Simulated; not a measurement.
**C₅H₁₁Cl (charge +1): geometry relaxation (part 1 of 2)**

- system: C₅H₁₁Cl (2-chloro-3-methylbutane), charge +1, multiplicity 2
- method: HF/STO-3G, UHF

The geometry was optimised with HF/STO-3G. Figures and captions count atoms from 1; the log counts them from 0 in places.

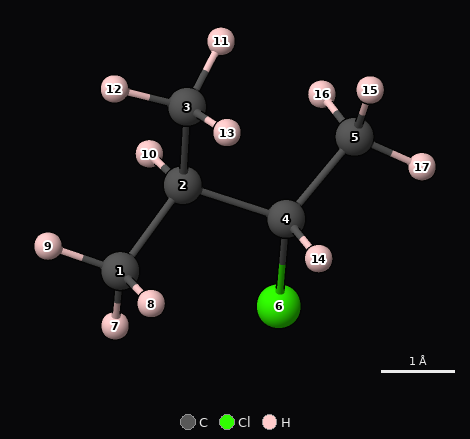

Fig. 1: The structure as given in the input (ball-and-stick view, seen at a tilt; atoms are numbered from 1 in the order of the input). Bond lengths as drawn: C–C 1.54 to 1.56 Å, C–Cl 1.83 Å and C–H 1.08 to 1.09 Å.

Input
```yaml
crystal:
  periodic: [false, false, false]
  atoms:
    - symbol: C
      position_ang: [0.471451, 1.754576, -0.725669]
    - symbol: C
      position_ang: [-0.116542, 0.341471, -0.510280]
    - symbol: C
      position_ang: [0.801531, -0.719136, -1.164515]
    - symbol: C
      position_ang: [-0.319335, 0.038857, 1.005148]
    - symbol: C
      position_ang: [-0.858449, -1.375528, 1.309339]
    - symbol: Cl
      position_ang: [-1.489454, 1.253662, 1.724883]
    - symbol: H
      position_ang: [-0.173584, 2.511559, -0.293241]
    - symbol: H
      position_ang: [1.452792, 1.833787, -0.267487]
    - symbol: H
      position_ang: [0.573331, 1.954067, -1.787657]
    - symbol: H
      position_ang: [-1.094050, 0.294485, -0.990749]
    - symbol: H
      position_ang: [0.339600, -1.700288, -1.163123]
    - symbol: H
      position_ang: [0.999163, -0.442906, -2.195405]
    - symbol: H
      position_ang: [1.751895, -0.782807, -0.642720]
    - symbol: H
      position_ang: [0.619815, 0.196971, 1.540445]
    - symbol: H
      position_ang: [-0.114440, -2.120573, 1.046017]
    - symbol: H
      position_ang: [-1.766369, -1.569206, 0.746694]
    - symbol: H
      position_ang: [-1.077375, -1.469002, 2.368311]
basis:
  gaussian:
    orbitals: STO-3G
total_charge: 1
magnetization:
  spin_polarized: true
  initial_magnetization: 1
hamiltonian:
  xc: hf
relax: {}
```

Hardware: 1 thread of Intel Xeon @ 2.50GHz (Skylake/Cascade Lake), 12 GiB of memory available, shared host.

Run as:
```bash
dft run run.yaml --threads 1 --pin off --max-ram 3480MiB --events-out events.jsonl --progress --plain --runs-dir runs
```

The program's output
```
The last accepted step is kept in runs//last_step.txt (removed where the run ends without a failure and the disk answers)
Functional definition: HF
  name "HF"
  exchange = exact_x
  correlation = 0
667 factors; integrals over basis functions are off by at most 1.4e-5 eV
mean field evaluation 1: about -17621.0146 eV, gradient 1.8e1 eV
mean field evaluation 2: about -17621.2938 eV, gradient 1.8e1 eV
mean field evaluation 4: about -17624.4105 eV, gradient 2.2e0 eV
mean field evaluation 8: about -17623.8999 eV, gradient 4.2e0 eV
mean field evaluation 16: about -17625.5074 eV, gradient 2.1e-5 eV
mean field evaluation 32: about -17625.4816 eV, gradient 5.1e-1 eV
mean field evaluation 64: about -17625.4980 eV, gradient 2.8e-1 eV
mean field evaluation 96: about -17624.4109 eV, gradient 2.2e0 eV
mean field -17625.50735094 eV, -647.7254481489 hartree, gradient 8.0e-6 eV, S^2 0.752698; 2 other end points of the search recorded, 0 dependent functions left out
the calculation of the forces begins
reference -17625.50735094 eV, -647.7254481489 hartree; 29, 28 occupied and 16, 17 virtual orbitals, 667 factors
relax step   1: F+E_penalty+E_count = -17625.50735094 eV  Δ(F+E_penalty+E_count) = +0.000e0 eV  max|allowed force component| = 3.180e0 eV/Å  Δτ_max = 0.0000 Å  (200 SCF iters, accepted)
these checks for a lower state are left out or cut short: starts, cluster_reference, orbital_swaps, neighbouring_geometries, increment
667 factors; integrals over basis functions are off by at most 2.1e-5 eV
mean field -17625.78668738 eV, -647.7357135740 hartree, gradient 4.6e-6 eV, S^2 0.752786; 0 other end points of the search recorded, 0 dependent functions left out
[... from here on the field's lines of each further geometry are left out, up to the last ...]
relax step   2: F+E_penalty+E_count = -17625.78668738 eV  Δ(F+E_penalty+E_count) = -2.793e-1 eV  max|allowed force component| = 1.633e0 eV/Å  Δτ_max = 0.1166 Å  (53 SCF iters, accepted)
relax step   3: F+E_penalty+E_count = -17626.02030367 eV  Δ(F+E_penalty+E_count) = -2.336e-1 eV  max|allowed force component| = 1.217e0 eV/Å  Δτ_max = 0.1958 Å  (57 SCF iters, accepted)
relax step   4: F+E_penalty+E_count = -17626.06191884 eV  Δ(F+E_penalty+E_count) = -4.162e-2 eV  max|allowed force component| = 5.984e-1 eV/Å  Δτ_max = 0.0487 Å  (58 SCF iters, accepted)
relax step   5: F+E_penalty+E_count = -17626.07491772 eV  Δ(F+E_penalty+E_count) = -1.300e-2 eV  max|allowed force component| = 2.749e-1 eV/Å  Δτ_max = 0.0191 Å  (54 SCF iters, accepted)
relax step   6: F+E_penalty+E_count = -17626.07777778 eV  Δ(F+E_penalty+E_count) = -2.860e-3 eV  max|allowed force component| = 1.933e-1 eV/Å  Δτ_max = 0.0502 Å  (54 SCF iters, accepted)
relax step   7: F+E_penalty+E_count = -17626.07952842 eV  Δ(F+E_penalty+E_count) = -1.751e-3 eV  max|allowed force component| = 4.256e-2 eV/Å  Δτ_max = 0.0137 Å  (52 SCF iters, accepted)
relax step   8: F+E_penalty+E_count = -17626.07990724 eV  Δ(F+E_penalty+E_count) = -3.788e-4 eV  max|allowed force component| = 1.562e-2 eV/Å  Δτ_max = 0.0194 Å  (52 SCF iters, accepted)
relax step   9: F+E_penalty+E_count = -17626.07997866 eV  Δ(F+E_penalty+E_count) = -7.142e-5 eV  max|allowed force component| = 5.498e-2 eV/Å  Δτ_max = 0.0314 Å  (46 SCF iters, accepted)
relax step  10: F+E_penalty+E_count = -17626.08016658 eV  Δ(F+E_penalty+E_count) = -1.879e-4 eV  max|allowed force component| = 2.004e-2 eV/Å  Δτ_max = 0.0091 Å  (52 SCF iters, accepted)
the calculation of the forces begins
reference -17626.08020181 eV, -647.7465000301 hartree; 29, 28 occupied and 16, 17 virtual orbitals, 667 factors
relax step  11: F+E_penalty+E_count = -17626.08020181 eV  Δ(F+E_penalty+E_count) = -3.522e-5 eV  max|allowed force component| = 6.472e-3 eV/Å  Δτ_max = 0.0039 Å  (52 SCF iters, accepted)
667 factors; integrals over basis functions are off by at most 2.0e-5 eV
mean field evaluation 224: about -17626.0774 eV, gradient 1.2e-1 eV
mean field evaluation 256: about -17625.5664 eV, gradient 1.9e0 eV
mean field evaluation 288: about -17626.0789 eV, gradient 3.6e-1 eV
mean field evaluation 320: about -17625.9486 eV, gradient 1.1e0 eV
mean field evaluation 352: about -17626.0801 eV, gradient 1.5e-2 eV
```

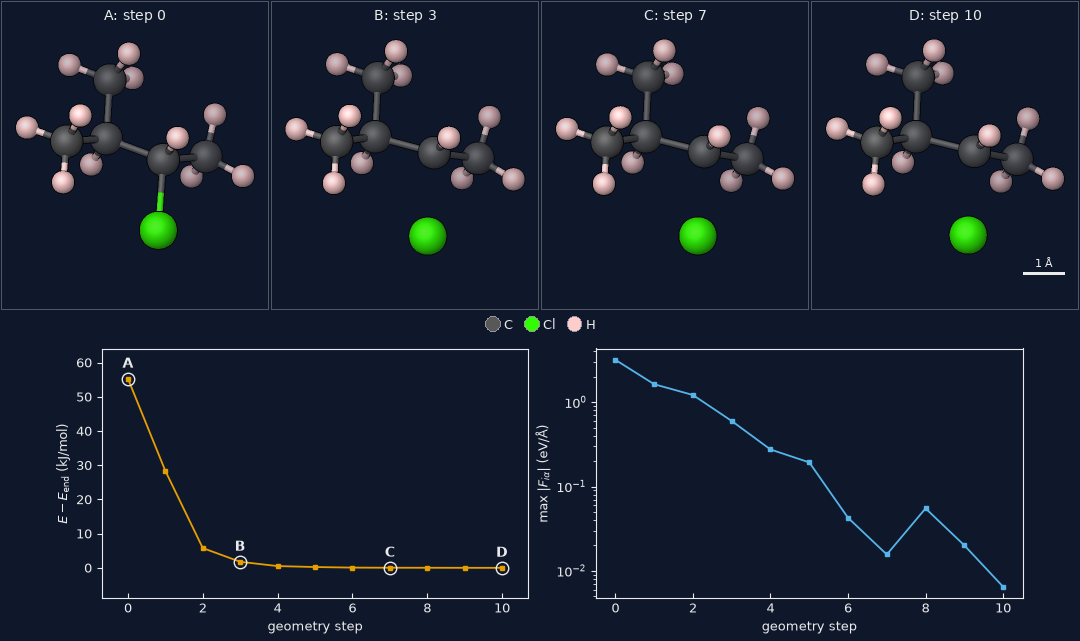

Fig. 2: Frames of the relaxation (ball-and-stick view, seen at a tilt) above the curves, on which the letters mark them (the first geometry is step 0 here and step 1 in the log).

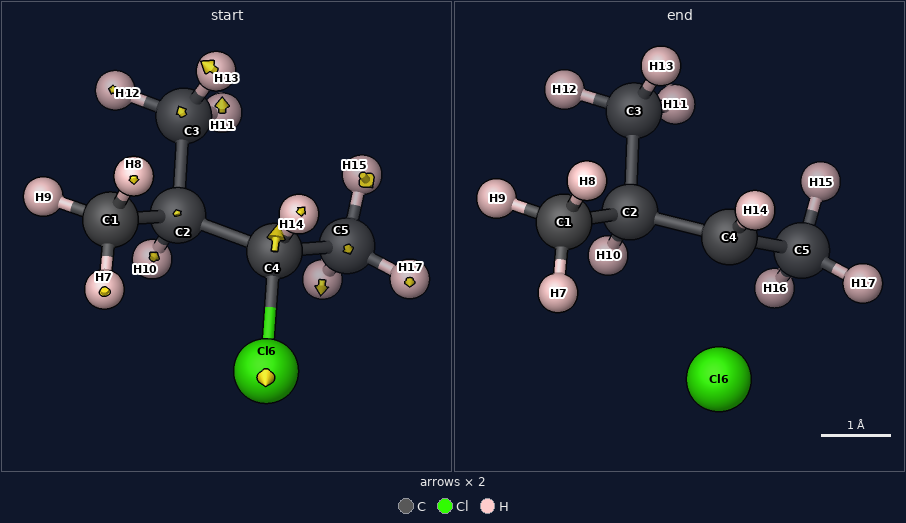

Fig. 3: Before (left) and after (right) the relaxation, at one scale (ball-and-stick view, seen at a tilt). The yellow arrows give the displacements, magnified 2 times. The energy falls by 55.3 kJ/mol in 10 geometry steps. Largest force component: 3.2 eV/Å at the start, 0.0065 eV/Å at the end. The largest move after the best rigid fit is that of C4, 0.22 Å. Largest moves by element: C 0.22 Å, Cl 0.20 Å, H 0.18 Å. Among the contacts that change: C4–Cl6 1.834 → 2.220 Å, C2–C4 1.559 → 1.538 Å, C4–C5 1.544 → 1.528 Å, C2–C3 1.548 → 1.561 Å. Among the angles that change: C2–C4–C5 114.5° → 121.4°, C2–C4–H14 109.7° → 115.9°, C5–C4–H14 109.6° → 115.4°. (Atoms are counted from 1 in the order of the input.)

```
mean field -17626.08020181 eV, -647.7465000301 hartree, gradient 4.3e-8 eV, S^2 0.752476; 4 other end points of the search recorded, 0 dependent functions left out
the calculation of the forces begins
reference -17626.08020181 eV, -647.7465000301 hartree; 29, 28 occupied and 16, 17 virtual orbitals, 667 factors
Total energy: -17626.08020181 eV, -647.7465000301 hartree
Atom 0 at     0.439608     1.757837    -0.714868 Å, force     0.001486     0.000796     0.001124 eV/Å
Atom 1 at    -0.088592     0.314890    -0.546220 Å, force     0.002125    -0.003492    -0.006472 eV/Å
Atom 2 at     0.877923    -0.714593    -1.211380 Å, force     0.000046    -0.000608     0.001901 eV/Å
Atom 3 at    -0.183571    -0.117811     0.926518 Å, force    -0.002119     0.003448    -0.002246 eV/Å
Atom 4 at    -0.932779    -1.384341     1.336960 Å, force    -0.003331    -0.000818     0.001127 eV/Å
Atom 5 at    -1.502054     1.418503     1.837032 Å, force    -0.002309    -0.003931     0.001429 eV/Å
Atom 6 at    -0.253267     2.485550    -0.302045 Å, force    -0.000400     0.000066    -0.001287 eV/Å
Atom 7 at     1.407345     1.875448    -0.235399 Å, force    -0.000624     0.000421     0.000058 eV/Å
Atom 8 at     0.551790     1.967186    -1.773971 Å, force    -0.000057     0.000141     0.000374 eV/Å
Atom 9 at    -1.076355     0.211062    -0.997654 Å, force    -0.001078     0.000210     0.002593 eV/Å
Atom 10 at     0.470272    -1.720200    -1.177476 Å, force     0.000811     0.001704    -0.000444 eV/Å
Atom 11 at     0.999994    -0.428010    -2.251757 Å, force    -0.000122    -0.000735     0.000093 eV/Å
Atom 12 at     1.853733    -0.701795    -0.733473 Å, force    -0.000763    -0.000040     0.000014 eV/Å
Atom 13 at     0.674005     0.154058     1.565711 Å, force     0.006376    -0.001365     0.001290 eV/Å
Atom 14 at    -0.266697    -2.212489     1.082705 Å, force    -0.000846     0.003247    -0.000832 eV/Å
Atom 15 at    -1.863071    -1.493930     0.785606 Å, force     0.001333     0.000807     0.000165 eV/Å
Atom 16 at    -1.108303    -1.411376     2.409701 Å, force    -0.000530     0.000149     0.001115 eV/Å
Dipole moment:     0.028294    -0.313096     0.309655 e Å
```

Trajectory as extended XYZ (Å, eV, eV/Å), 11 frames, from step=1 to step=11
```
17
Properties=species:S:1:pos:R:3:forces:R:3 step=1 energy=-17625.50735
C     0.4715    1.7546   -0.7257    0.0986   0.0362   0.1961
C    -0.1165    0.3415   -0.5103   -0.4413   0.6806  -0.7953
C     0.8015   -0.7191   -1.1645    0.1244  -0.3643   0.4161
C    -0.3193    0.0389    1.0051    3.1796  -2.9846  -1.8021
C    -0.8584   -1.3755    1.3093   -1.1264   0.0840   0.5427
Cl   -1.4895    1.2537    1.7249   -1.7873   1.8073   1.0772
H    -0.1736    2.5116   -0.2932   -0.0538   0.1709  -0.0383
H     1.4528    1.8338   -0.2675    0.0298   0.0250  -0.0031
H     0.5733    1.9541   -1.7877   -0.0632  -0.0292   0.0254
H    -1.0940    0.2945   -0.9907   -0.0757  -0.0726   0.0044
H     0.3396   -1.7003   -1.1631   -0.0393  -0.0152  -0.0303
H     0.9992   -0.4429   -2.1954   -0.1107   0.1562   0.0228
H     1.7519   -0.7828   -0.6427    0.0430   0.0250  -0.0031
H     0.6198    0.1970    1.5404   -0.0725   0.4362   0.4435
H    -0.1144   -2.1206    1.0460    0.2867   0.2467  -0.0791
H    -1.7664   -1.5692    0.7467   -0.0348  -0.0463  -0.0956
H    -1.0774   -1.4690    2.3683    0.0429  -0.1558   0.1187
17
Properties=species:S:1:pos:R:3:forces:R:3 step=2 energy=-17625.78669
C     0.4636    1.7786   -0.7238    0.0282  -0.1157  -0.0276
C    -0.1078    0.3492   -0.5489    0.1950  -0.2996   0.5373
C     0.8192   -0.7212   -1.1744    0.1003   0.1582  -0.3955
C    -0.2368   -0.0338    0.9664    0.7397  -1.4312  -0.8849
C    -0.9037   -1.3890    1.3469    0.3432   0.2072  -0.2660
Cl   -1.4655    1.2344    1.6853   -1.4452   1.6332   1.0434
H    -0.1860    2.5333   -0.2873   -0.0379  -0.0367  -0.0005
H     1.4486    1.8625   -0.2729   -0.0114  -0.0230   0.0055
H     0.5542    1.9913   -1.7837    0.0010   0.0142  -0.0247
H    -1.0966    0.2811   -1.0070    0.0185  -0.0251   0.0773
H     0.3589   -1.7038   -1.1777   -0.0372   0.0316   0.0392
H     0.9984   -0.4262   -2.2039    0.0997  -0.1236  -0.0290
H     1.7746   -0.7718   -0.6590   -0.0339   0.0317   0.0007
H     0.6626    0.1855    1.5613   -0.0507  -0.0208  -0.0571
H    -0.1560   -2.1398    1.1043   -0.0322  -0.1934   0.0150
H    -1.8036   -1.5717    0.7644    0.0498   0.0699  -0.0248
H    -1.1242   -1.4585    2.4100    0.0732   0.1232  -0.0083
```

Timing: the run behind this (17 atoms in its input) took 76 s on one thread of Intel Xeon Platinum 8259CL (Skylake/Cascade Lake). The machine was shared with other jobs. The program was a development build.
